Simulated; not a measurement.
# TaRh2: what a guessed cell relaxes into, part 2 of 3

Where does this trial cell of TaRh2 go when cell and atoms are let free?

DFT PBE, scalar-relativistic, plane waves, PAW.

**3. A loose first relaxation**

input.yaml reads:

```yaml
crystal:
  lattice:
    - [4.15528657, 0.0, 0.0]
    - [0.0, 4.15528657, 0.0]
    - [0.0, 0.0, 6.28564688]
  atoms:
    - { symbol: Ta, position: [0.0, 0.0, 0.25432553] }
    - { symbol: Ta, position: [0.0, 0.0, 0.74567447] }
    - { symbol: Rh, position: [0.0, 0.5, 0.30504702] }
    - { symbol: Rh, position: [0.5, 0.0, 0.30504702] }
    - { symbol: Rh, position: [0.0, 0.5, 0.69495298] }
    - { symbol: Rh, position: [0.5, 0.0, 0.69495298] }
basis:
  ecutwfc: 420
kpoints:
  mp_grid: { grid: [4, 4, 4] }
hamiltonian:
  xc: pbe
scf:
  occupations: { method: gaussian, width: 0.1 }
  lower_state_search: "off"
output:
  forces: true
  stress: true
  eigenvalues: true
relax:
  adjacent_minimum: "off"
  f_tol: 0.04
  max_steps: 70
  cell: { stress_tol: 0.4 }
```

Command:

```console
$ dft run input.yaml --threads 1 --pin off --max-ram 2560MiB --backend cpu --events-out ev --progress --plain --runs-dir out
```

The program printed:

```text
Warning: RAYON_NUM_THREADS=1 ignored (pool sized by the plan → 1); use --threads N
Engine: dft, aarch64-unknown-linux-gnu
Pseudopotentials: kind: paw
Pseudopotential: Ta, paw, valence charge 13, recommended cutoff 420 eV (normal), Ta.paw
Pseudopotential: Rh, paw, valence charge 17, recommended cutoff 420 eV (normal), Rh.paw
Functional definition: PBE
  parameter kappa = 0.804
  parameter beta = 0.06672455060314922
  exchange = pbe_x(kappa = kappa, mu = beta*pi^2/3)
  correlation = pbe_c(beta = beta)
Crystal: 6 atoms, lattice volume = 108.531 Å³
Basis set: ecut = 420 eV, 2133 PW (Γ), exchange–correlation on 60×60×90 points (8 copies of the dense FFT grid, shifted against one another)
Bands: 57, of which v1, the nominal top of the filled ones, is band 47 counted from 1 (46 counted from 0)
Symmetry: 16 space group operations
Space group: P4/mmm (ITA 123), of the structure as read, at distance tolerance 4.8e-5 Å
k-points: 18 of 64
Non-local potential: Ta, projectors of the file, l = 0: 3, l = 1: 2, l = 2: 2, l = 3: 1
Non-local potential: Rh, projectors of the file, l = 0: 3, l = 1: 2, l = 2: 2, l = 3: 1
PAW form: soft (Blöchl's): semilocal exchange-correlation on the pseudo side does not see the compensation charge
PAW one-centre angular grid: Ta, 590 points (default); XC on 64 Gauss nodes
PAW one-centre angular grid: Rh, 590 points (default); XC on 64 Gauss nodes
Initial density: superposition of atomic densities (neutral atoms: chi_scale 0, normalization atom), corrected by the library's trained network
Initial wavefunctions: pseudopotential atomic-orbital guess
Functional: x = pbe(κ = 0.804, μ = 0.2195149727645171), c = pbe(β = 0.06672455060314922)
SCF iter   1: F=—  HF=-45461.394917 eV  |F-HF|=—  |Δ(HF+E_count)|=         —  Δρ=2.12e-2  dr2=2.27e-1  ethr=1.77e-3  ⟨swp⟩=5.8  Hψ=3601  notcnv=0
preconditioner: auto → LDOS  [metal: Δε(μ)=0.055 eV  Ē_g=6.357 eV  σ=0.100 eV  W_gap=0.30  n_scr=36 (ndim 8)  ℏωp=24.2 eV  f_vac=0.044  D(μ)=3.13/eV (n_scr^D=20)  β→1.0]
SCF iter   2: F=—  HF=-45461.406629 eV  |F-HF|=—  |Δ(HF+E_count)|=   1.17e-2  Δρ=1.91e-2  dr2=4.55e-1  ethr=2.42e-4  ⟨swp⟩=2.0  Hψ=1994  notcnv=0  defer=57
SCF iter   3: F=—  HF=-45461.334678 eV  |F-HF|=—  |Δ(HF+E_count)|=   7.20e-2  Δρ=2.86e-3  dr2=6.39e-3  ethr=2.42e-4  ⟨swp⟩=2.2  Hψ=1591  notcnv=0  defer=57
SCF iter   4: F=—  HF=-45461.334154 eV  |F-HF|=—  |Δ(HF+E_count)|=   5.24e-4  Δρ=9.50e-4  dr2=2.95e-3  ethr=6.80e-6  ⟨swp⟩=2.0  Hψ=1408  notcnv=0  defer=55
SCF iter   5: F=—  HF=-45461.333651 eV  |F-HF|=—  |Δ(HF+E_count)|=   5.03e-4  Δρ=3.16e-4  dr2=6.65e-5  ethr=3.14e-6  ⟨swp⟩=2.0  Hψ=1382  notcnv=0  defer=55
SCF iter   6: F=—  HF=-45461.333836 eV  |F-HF|=—  |Δ(HF+E_count)|=   1.85e-4  Δρ=8.61e-5  dr2=6.49e-6  ethr=7.07e-8  ⟨swp⟩=2.0  Hψ=1456  notcnv=0  defer=47
SCF iter   7: F=—  HF=-45461.333838 eV  |F-HF|=—  |Δ(HF+E_count)|=   2.13e-6  Δρ=1.97e-5  dr2=2.28e-7  ethr=6.90e-9  ⟨swp⟩=2.0  Hψ=1388  notcnv=0  defer=47
SCF iter   8: F=-45461.333838 eV  HF=-45461.333838 eV  |F-HF|=7.89e-9  |Δ(HF+E_count)|=   1.59e-7  Δρ=4.11e-6  dr2=1.02e-8  ethr=1.06e-10  ⟨swp⟩=9.6  Hψ=4069  notcnv=0
SCF 1 converged in 8 iterations: F = -45461.333838 eV  dr2 = 1.02e-8
relax step   1: F+E_penalty+E_count = -45461.33383839 eV  Δ(F+E_penalty+E_count) = +0.000e0 eV  max|allowed force component| = 5.920e0 eV/Å  Δτ_max = 0.0000 Å  P = +67.826 GPa  Ω = 108.531 Å³  (8 SCF iters, dr2 threshold 1.00e-7 eV, accepted)
Crystal: 6 atoms, lattice volume = 120.306 Å³
Basis set: ecut = 420 eV, 2373 PW (Γ), exchange–correlation on 60×60×90 points (8 copies of the dense FFT grid, shifted against one another)
Initial density: handed on by an earlier stage of this run
Initial wavefunctions: those handed on with the density
iter 1 solved again at ethr=9.63e-4 eV; its pass at ethr=3.10e-3 eV (dr2=9.05e-1 eV) is discarded
SCF iter   1: F=—  HF=-45467.005604 eV  |F-HF|=—  |Δ(HF+E_count)|=         —  Δρ=1.75e-2  dr2=9.05e-1  ethr=9.63e-4  ⟨swp⟩=1.0  Hψ=5228  notcnv=0
preconditioner: auto → LDOS  [metal: Δε(μ)=0.020 eV  Ē_g=5.497 eV  σ=0.100 eV  W_gap=0.11  n_scr=36 (ndim 8)  ℏωp=23.0 eV  f_vac=0.059  D(μ)=2.65/eV (n_scr^D=16)  β→1.0]
SCF iter   2: F=—  HF=-45467.150945 eV  |F-HF|=—  |Δ(HF+E_count)|=   1.45e-1  Δρ=2.60e-2  dr2=2.01e0  ethr=9.62e-4  ⟨swp⟩=4.4  Hψ=2138  notcnv=0
SCF iter   3: F=—  HF=-45466.779759 eV  |F-HF|=—  |Δ(HF+E_count)|=   3.71e-1  Δρ=5.44e-3  dr2=7.02e-2  ethr=9.62e-4  ⟨swp⟩=3.0  Hψ=1820  notcnv=0  defer=57
SCF iter   4: F=—  HF=-45466.771434 eV  |F-HF|=—  |Δ(HF+E_count)|=   8.32e-3  Δρ=1.68e-3  dr2=3.34e-3  ethr=7.47e-5  ⟨swp⟩=2.1  Hψ=1498  notcnv=0  defer=57
SCF iter   5: F=—  HF=-45466.772514 eV  |F-HF|=—  |Δ(HF+E_count)|=   1.08e-3  Δρ=5.50e-4  dr2=7.00e-4  ethr=3.56e-6  ⟨swp⟩=2.0  Hψ=1395  notcnv=0  defer=57
SCF iter   6: F=—  HF=-45466.772461 eV  |F-HF|=—  |Δ(HF+E_count)|=   5.24e-5  Δρ=2.47e-4  dr2=5.39e-5  ethr=7.45e-7  ⟨swp⟩=2.0  Hψ=1379  notcnv=0  defer=57
SCF iter   7: F=—  HF=-45466.772490 eV  |F-HF|=—  |Δ(HF+E_count)|=   2.90e-5  Δρ=6.54e-5  dr2=3.13e-6  ethr=5.74e-8  ⟨swp⟩=2.0  Hψ=1425  notcnv=0  defer=57
SCF iter   8: F=—  HF=-45466.772493 eV  |F-HF|=—  |Δ(HF+E_count)|=   2.34e-6  Δρ=2.23e-5  dr2=6.79e-7  ethr=6.38e-10  ⟨swp⟩=10.0  Hψ=4142  notcnv=0
SCF iter   9: F=-45466.772493 eV  HF=-45466.772493 eV  |F-HF|=8.09e-9  |Δ(HF+E_count)|=   8.04e-8  Δρ=3.51e-6  dr2=1.49e-8  ethr=6.38e-10  ⟨swp⟩=4.3  Hψ=3200  notcnv=0
the search or the solves at the SCF's close seem to have found levels that the self-consistency loop had missed (the run counts 1). By its estimate they hold under 1e-12 electrons; where the run keeps them, the occupations were computed again with them
SCF 2 converged in 9 iterations: F = -45466.772493 eV  dr2 = 1.49e-8
relax step   2: F+E_penalty+E_count = -45466.77249276 eV  Δ(F+E_penalty+E_count) = -5.439e0 eV  max|allowed force component| = 3.842e0 eV/Å  Δτ_max = 0.1015 Å  P = +28.584 GPa  Ω = 120.306 Å³  energy of the carried Pulay correction = -8.523e-3 eV  (9 SCF iters, dr2 threshold 6.00e-7 eV, accepted)
Crystal: 6 atoms, lattice volume = 126.139 Å³
Basis set: ecut = 420 eV, 2477 PW (Γ), exchange–correlation on 60×60×90 points (8 copies of the dense FFT grid, shifted against one another)
iter 1 solved again at ethr=2.65e-3 eV; its pass at ethr=3.10e-3 eV (dr2=2.49e0 eV) is discarded
SCF iter   1: F=—  HF=-45469.083123 eV  |F-HF|=—  |Δ(HF+E_count)|=         —  Δρ=2.65e-2  dr2=2.55e0  ethr=2.65e-3  ⟨swp⟩=1.0  Hψ=4393  notcnv=0
preconditioner: auto → LDOS  [metal: Δε(μ)=0.050 eV  Ē_g=4.823 eV  σ=0.100 eV  W_gap=0.26  n_scr=36 (ndim 8)  ℏωp=22.4 eV  f_vac=0.052  D(μ)=4.85/eV (n_scr^D=36)  β→1.0]
SCF iter   2: F=—  HF=-45469.714515 eV  |F-HF|=—  |Δ(HF+E_count)|=   6.31e-1  Δρ=3.55e-2  dr2=6.99e0  ethr=2.65e-3  ⟨swp⟩=3.7  Hψ=2007  notcnv=0  defer=3  recentre
SCF iter   3: F=—  HF=-45468.717016 eV  |F-HF|=—  |Δ(HF+E_count)|=   9.97e-1  Δρ=6.98e-3  dr2=1.34e-1  ethr=2.65e-3  ⟨swp⟩=3.0  Hψ=1843  notcnv=0  defer=66
SCF iter   4: F=—  HF=-45468.700567 eV  |F-HF|=—  |Δ(HF+E_count)|=   1.64e-2  Δρ=1.93e-3  dr2=4.76e-3  ethr=1.43e-4  ⟨swp⟩=1.9  Hψ=1305  notcnv=0  defer=66
SCF iter   5: F=—  HF=-45468.700694 eV  |F-HF|=—  |Δ(HF+E_count)|=   1.27e-4  Δρ=6.28e-4  dr2=4.64e-4  ethr=5.06e-6  ⟨swp⟩=2.0  Hψ=1362  notcnv=0  defer=66
SCF iter   6: F=—  HF=-45468.700449 eV  |F-HF|=—  |Δ(HF+E_count)|=   2.45e-4  Δρ=2.98e-4  dr2=3.66e-5  ethr=4.94e-7  ⟨swp⟩=2.0  Hψ=1478  notcnv=0  defer=66
SCF iter   7: F=—  HF=-45468.700481 eV  |F-HF|=—  |Δ(HF+E_count)|=   3.25e-5  Δρ=1.04e-4  dr2=7.87e-6  ethr=3.89e-8  ⟨swp⟩=2.0  Hψ=1472  notcnv=0  defer=66
SCF iter   8: F=-45468.700484 eV  HF=-45468.700484 eV  |F-HF|=1.49e-7  |Δ(HF+E_count)|=   2.37e-6  Δρ=2.12e-5  dr2=1.69e-7  ethr=6.38e-10  ⟨swp⟩=9.2  Hψ=4549  notcnv=0
the search or the solves at the SCF's close seem to have found levels that the self-consistency loop had missed (the run counts 1). By its estimate they hold under 1e-12 electrons; where the run keeps them, the occupations were computed again with them
SCF 3 converged in 8 iterations: F = -45468.700484 eV  dr2 = 1.69e-7
relax step   3: F+E_penalty+E_count = -45468.70048386 eV  Δ(F+E_penalty+E_count) = -1.928e0 eV  max|allowed force component| = 2.158e-1 eV/Å  Δτ_max = 0.1947 Å  P = +13.611 GPa  Ω = 126.139 Å³  energy of the carried Pulay correction = -1.243e-2 eV  (8 SCF iters, dr2 threshold 6.00e-7 eV, accepted)
[... from here on, the SCF cycles and remarks between the steps are left out ...]
relax step   4: F+E_penalty+E_count = -45469.30140530 eV  Δ(F+E_penalty+E_count) = -6.009e-1 eV  max|allowed force component| = 6.206e-2 eV/Å  Δτ_max = 0.0485 Å  P = -0.854 GPa  Ω = 137.096 Å³  energy of the carried Pulay correction = -1.927e-2 eV  (8 SCF iters, dr2 threshold 6.00e-7 eV, accepted)
relax step   5: F+E_penalty+E_count = -45469.53789783 eV  Δ(F+E_penalty+E_count) = -2.365e-1 eV  max|allowed force component| = 3.788e-1 eV/Å  Δτ_max = 0.0639 Å  P = -2.424 GPa  Ω = 134.990 Å³  energy of the carried Pulay correction = -1.801e-2 eV  (8 SCF iters, dr2 threshold 6.00e-7 eV, accepted)
relax step   6: F+E_penalty+E_count = -45469.92644149 eV  Δ(F+E_penalty+E_count) = -3.885e-1 eV  max|allowed force component| = 6.621e-1 eV/Å  Δτ_max = 0.0738 Å  P = -2.846 GPa  Ω = 131.340 Å³  energy of the carried Pulay correction = -1.576e-2 eV  (7 SCF iters, dr2 threshold 6.00e-7 eV, accepted)
relax step   7: F+E_penalty+E_count = -45470.08470409 eV  Δ(F+E_penalty+E_count) = -1.583e-1 eV  max|allowed force component| = 2.747e-1 eV/Å  Δτ_max = 0.1002 Å  P = -3.315 GPa  Ω = 128.251 Å³  energy of the carried Pulay correction = -1.380e-2 eV  (7 SCF iters, dr2 threshold 6.00e-7 eV, accepted)
relax step   8: F+E_penalty+E_count = -45470.18871059 eV  Δ(F+E_penalty+E_count) = -1.040e-1 eV  max|allowed force component| = 2.610e-3 eV/Å  Δτ_max = 0.0353 Å  P = +0.486 GPa  Ω = 125.442 Å³  energy of the carried Pulay correction = -1.197e-2 eV  (6 SCF iters, dr2 threshold 6.00e-7 eV, accepted)
relax step   9: F+E_penalty+E_count = -45470.18919255 eV  Δ(F+E_penalty+E_count) = -4.820e-4 eV  max|allowed force component| = 1.415e-3 eV/Å  Δτ_max = 0.0001 Å  P = -0.028 GPa  Ω = 125.849 Å³  energy of the carried Pulay correction = -1.224e-2 eV  (5 SCF iters, dr2 threshold 6.00e-7 eV, accepted)
relax step  10: F+E_penalty+E_count = -45470.28475654 eV  Δ(F+E_penalty+E_count) = -9.556e-2 eV  max|allowed force component| = 1.377e-3 eV/Å  Δτ_max = 0.0000 Å  P = +1.239 GPa  Ω = 125.849 Å³  stress off target by 1.89e0 GPa  SCF on the basis re-selected at this cell (its energy is not comparable with the rows above)  (7 SCF iters)
relax step  11: F+E_penalty+E_count = -45470.29237783 eV  Δ(F+E_penalty+E_count) = -7.621e-3 eV  max|allowed force component| = 3.551e-3 eV/Å  Δτ_max = 0.0003 Å  P = +0.228 GPa  Ω = 126.719 Å³  energy of the carried Pulay correction = -4.265e-4 eV  (5 SCF iters, dr2 threshold 6.00e-7 eV, accepted)
iter 1 solved again at ethr=1.58e-7 eV; its pass at ethr=3.10e-3 eV (dr2=1.48e-4 eV) is discarded
SCF iter   1: F=—  HF=-45470.292457 eV  |F-HF|=—  |Δ(HF+E_count)|=         —  Δρ=1.43e-4  dr2=8.04e-7  ethr=1.58e-7  ⟨swp⟩=3.7  Hψ=6222  notcnv=0
preconditioner: auto → LDOS  [metal: Δε(μ)=0.020 eV  Ē_g=4.502 eV  σ=0.100 eV  W_gap=0.11  n_scr=28 (ndim 8)  ℏωp=22.4 eV  f_vac=0.068  D(μ)=6.27/eV (n_scr^D=64)  β→1.0]
SCF iter   2: F=—  HF=-45470.292821 eV  |F-HF|=—  |Δ(HF+E_count)|=   3.63e-4  Δρ=1.07e-5  dr2=1.81e-7  ethr=8.55e-10  ⟨swp⟩=2.1  Hψ=1889  notcnv=0
SCF iter   3: F=—  HF=-45470.292821 eV  |F-HF|=—  |Δ(HF+E_count)|=   2.49e-8  Δρ=8.35e-6  dr2=1.64e-7  ethr=1.93e-10  ⟨swp⟩=2.1  Hψ=1530  notcnv=0
SCF iter   4: F=—  HF=-45470.292821 eV  |F-HF|=—  |Δ(HF+E_count)|=   5.25e-9  Δρ=2.72e-6  dr2=1.36e-8  ethr=1.74e-10  ⟨swp⟩=2.1  Hψ=1286  notcnv=0
SCF iter   5: F=-45470.292821 eV  HF=-45470.292821 eV  |F-HF|=8.88e-10  |Δ(HF+E_count)|=  2.91e-10  Δρ=5.87e-7  dr2=1.08e-9  ethr=4.09e-12  ⟨swp⟩=4.7  Hψ=3352  notcnv=0
SCF 12 converged in 5 iterations: F = -45470.292821 eV  dr2 = 1.08e-9
relax step  12: F+E_penalty+E_count = -45470.29282053 eV  Δ(F+E_penalty+E_count) = -4.427e-4 eV  max|allowed force component| = 3.632e-3 eV/Å  Δτ_max = 0.0000 Å  P = +0.223 GPa  Ω = 126.719 Å³  stress off target by 3.21e-1 GPa  SCF on the basis re-selected at this cell (its energy is not comparable with the rows above)  (5 SCF iters)
basis re-selected at this cell: Δ(F+E_penalty+E_count) = -4.427e-4 eV, ΔP = -0.005 GPa vs the last step (what re-selecting the basis moved, of the pressure what is left beyond the Pulay correction that the steps carried, after the strain that the cell walked since its last selection, with what the two solves' SCF thresholds leave and, on support functions, any second-order correction that the steps lacked; it is no measure of the basis error at this ecutwfc). This SCF's stress stands 3.21e-1 GPa from its target on what of the cell is left free (relax.cell.stress_tol is 4.00e-1 GPa) and its largest allowed force component is 3.63e-3 eV/Å (relax.f_tol is 4.00e-2 eV/Å): within both
SCF converged after 5 iterations
Free energy (F): -45470.292821 eV
Harris-Foulkes:  -45470.292821 eV  (|F-HF|=8.88e-10)
Internal energy: -45470.261463 eV  (E = F + TS)
E sigma→0 (E₀):  -45470.277142 eV
Entropy (-TS):   -0.031357 eV (-5.226 meV/atom)
Fermi energy:    13.560862 eV
--- Per-component energies (eV) ---
  E_band       = -1245.701254
  E_kinetic    = 3027.621651
  E_local      = -11281.261669  (includes V_loc(G=0)·N_el)
  E_nonlocal   = 1468.137244
  E_hartree    = 4187.745348
  E_xc         = -1316.966437
  E_vxc        = -1511.862872  (∫ρ·V_xc dr)
  E_paw        = -31149.746052  (= ΣΔE_a)
  E_vpaw       = -1323.831492  (= ΣTr[D̂ρ^β])
  E_aug_tail   = 0.003838  (compensation charges beyond the density's cutoff)
  E_ewald      = -10405.795387
  E_smearing   = -0.031357  (= −TS)
  E_closure    = 0.000000  (closes the sum)
  Σ components = -45470.292821   (vs F -45470.292821, Δ=0.00e0)
--- Forces (eV/Å), atoms counted from 1 ---
  atom   1  Ta    -0.00000000     0.00000000    -0.00363239
  atom   2  Ta     0.00000000     0.00000000     0.00363239
  atom   3  Rh    -0.00000000     0.00000000    -0.00031945
  atom   4  Rh     0.00000000     0.00000000    -0.00031945
  atom   5  Rh     0.00000000     0.00000000     0.00031945
  atom   6  Rh    -0.00000000     0.00000000     0.00031945
  max |Σ_I F_I| component: 5.42e-20 eV/Å
--- Stress (GPa, compression-positive) ---
        0.321142      -0.000000      -0.000000
       -0.000000       0.321142      -0.000000
       -0.000000      -0.000000       0.027182
  P = ⅓ Tr σ = 0.2232 GPa (2.232 kbar)
--- Band table (eV; the first three rows and the last of 18) ---
  k-point 0: bands = ["-64.3721", "-64.3678", "-64.3393", "-64.3352", "-54.4382", "-54.3452", "-32.7431", "-32.7431", "-32.7059", "-32.7059", "-32.3105", "-32.3029", "-32.0968", "-32.0968", "-32.0632", "-32.0632", "-31.9629", "-31.9585", "-21.4672", "-21.0391", "-21.0391", "-20.9033", "-20.9033", "-20.2461", "7.0890", "8.6126", "8.6126", "8.7533", "8.8663", "8.9957", "9.2473", "9.2516", "9.7064", "10.2724", "11.0482", "11.5473", "11.5473", "11.6443", "12.0870", "12.1902", "12.1902", "12.6786", "12.8950", "13.6189", "13.6189", "13.9833", "14.0522", "14.9023", "15.2707", "15.2707", "15.5368", "15.5368", "17.5558", "17.5651", "18.0212", "18.6170", "18.6170"]
  k-point 1: bands = ["-64.3673", "-64.3630", "-64.3441", "-64.3400", "-54.4246", "-54.3589", "-32.7377", "-32.7377", "-32.7113", "-32.7113", "-32.2604", "-32.2533", "-32.0919", "-32.0919", "-32.0681", "-32.0681", "-32.0147", "-32.0098", "-21.3000", "-21.0195", "-21.0195", "-20.9235", "-20.9235", "-20.4378", "7.4769", "8.7911", "8.8229", "8.9734", "8.9734", "8.9782", "9.1718", "9.5707", "9.6078", "10.7967", "11.1898", "11.3428", "11.3428", "11.7821", "11.7821", "11.8519", "12.4160", "12.7097", "12.7747", "12.8626", "13.1897", "13.1897", "13.6039", "15.0099", "15.7795", "15.7795", "16.0255", "16.0255", "16.6003", "17.3406", "17.6196", "17.9371", "18.2385"]
  k-point 2: bands = ["-64.3557", "-64.3557", "-64.3515", "-64.3515", "-54.3919", "-54.3918", "-32.7245", "-32.7245", "-32.7245", "-32.7245", "-32.1384", "-32.1383", "-32.1325", "-32.1323", "-32.0800", "-32.0800", "-32.0800", "-32.0800", "-20.9719", "-20.9719", "-20.9717", "-20.9717", "-20.8817", "-20.8804", "8.2281", "8.2282", "8.9943", "8.9944", "9.2626", "9.2627", "9.9778", "9.9778", "9.9781", "9.9781", "10.7663", "10.7664", "11.5849", "11.5851", "12.1846", "12.1850", "12.4133", "12.4133", "12.4137", "12.4137", "12.7855", "12.7855", "14.6167", "14.6178", "15.4078", "15.4083", "16.3124", "16.3124", "16.3131", "16.3131", "17.7642", "17.7648", "18.5592"]
  k-point 17: bands = ["-64.3526", "-64.3526", "-64.3526", "-64.3526", "-54.3978", "-54.3977", "-32.6843", "-32.6843", "-32.6753", "-32.6753", "-32.1353", "-32.1353", "-32.1351", "-32.1351", "-32.0955", "-32.0955", "-32.0656", "-32.0656", "-21.1102", "-21.1102", "-21.1100", "-21.1100", "-20.8879", "-20.8866", "10.0873", "10.0875", "10.7669", "10.7669", "10.7673", "10.7673", "11.2845", "11.2848", "11.5188", "11.5188", "11.5193", "11.5193", "11.7310", "11.7315", "11.8663", "11.8663", "11.8667", "11.8667", "12.7295", "12.7300", "13.4343", "13.4347", "13.6039", "13.6039", "13.6043", "13.6043", "13.6898", "13.6908", "14.3132", "14.3137", "14.3165", "14.3193", "16.5056"]
--- Relaxed structure (10 steps of the walk, 10 accepted, 2 SCFs on fresh bases) ---
  F+E_penalty+E_count = -45470.29282053 eV   max|allowed force component| = 3.632e-3 eV/Å   (the final SCF, on the basis selected at the relaxed cell)
  cell:  # Å, volume = 126.7195 Å³
    - [4.8300616593699806, -4.194345110652146e-34, 0.0]
    - [-4.194345110652146e-34, 4.8300616593699806, 0.0]
    - [0.0, 0.0, 5.431728334885866]
  atoms:
    - { symbol: Ta, position: [-4.448522010252263e-34, -1.2024765487823549e-34, 0.25003182102188665] }
    - { symbol: Ta, position: [-4.332649740557803e-34, 3.0386295724562896e-35, 0.7499681789781134] }
    - { symbol: Rh, position: [1.543794311954611e-34, 0.49999999999999994, 0.249989251517534] }
    - { symbol: Rh, position: [0.49999999999999994, 2.3334381811126598e-34, 0.249989251517534] }
    - { symbol: Rh, position: [-2.980882031798015e-34, 0.49999999999999994, 0.7500107484824661] }
    - { symbol: Rh, position: [0.49999999999999994, 5.392285050625014e-35, 0.7500107484824661] }
```

Run time: 1.7 min. Hardware: 1 thread of Arm Neoverse V1, shared host; peak memory 0.42 GiB.

Step by step:

| step | E - E(step 1) (eV/cell) | largest force component (eV/Å) | pressure (GPa) | volume (Å³) |
| --- | --- | --- | --- | --- |
| 1 | 0.0000 | 5.9204 | 67.83 | 108.53 |
| 2 | -5.4387 | 3.8422 | 28.58 | 120.31 |
| 3 | -7.3666 | 0.2158 | 13.61 | 126.14 |
| 4 | -7.9676 | 0.0621 | -0.85 | 137.10 |
| 5 | -8.2041 | 0.3788 | -2.42 | 134.99 |
| 6 | -8.5926 | 0.6621 | -2.85 | 131.34 |
| 7 | -8.7509 | 0.2747 | -3.31 | 128.25 |
| 8 | -8.8549 | 0.0026 | 0.49 | 125.44 |
| 9 | -8.8554 | 0.0014 | -0.03 | 125.85 |
| 10 | -8.9509 | 0.0014 | 1.24 | 125.85 |
| 11 | -8.9585 | 0.0036 | 0.23 | 126.72 |
| 12 | -8.9590 | 0.0036 | 0.22 | 126.72 |

Step 1 is the start. Steps 10, 12 each repeat the geometry before them on a plane-wave basis chosen anew, so the energy can jump there without any move.

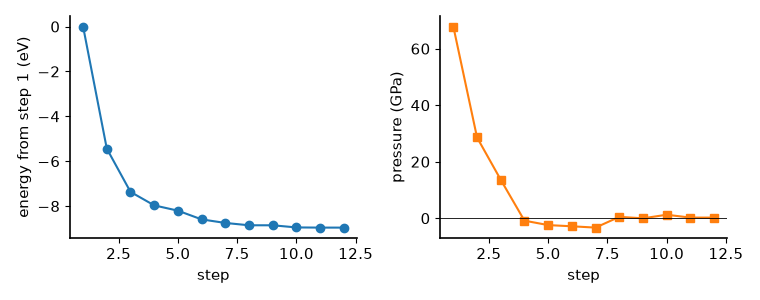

Energy and pressure along the relaxation.

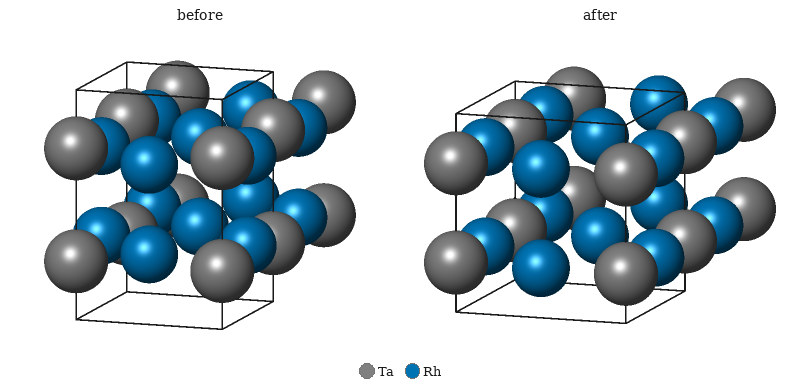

The structure before (left) and after (right) the relaxation, drawn at the same scale.

|  | before | after | change |
| --- | --- | --- | --- |
| a (Å) | 4.155 | 4.830 | +16.2 % |
| b (Å) | 4.155 | 4.830 | +16.2 % |
| c (Å) | 6.286 | 5.432 | -13.6 % |
| volume (Å³/atom) | 18.09 | 21.12 | +16.8 % |
| shortest distance (Å) | 2.102 | 2.415 | +14.9 % |
| space group (0.01 Å) | P4/mmm | P4/mmm | same |

The run keeps the 16 symmetry operations of the start, so it could not have lowered the symmetry.

[end of part 2 of 3]
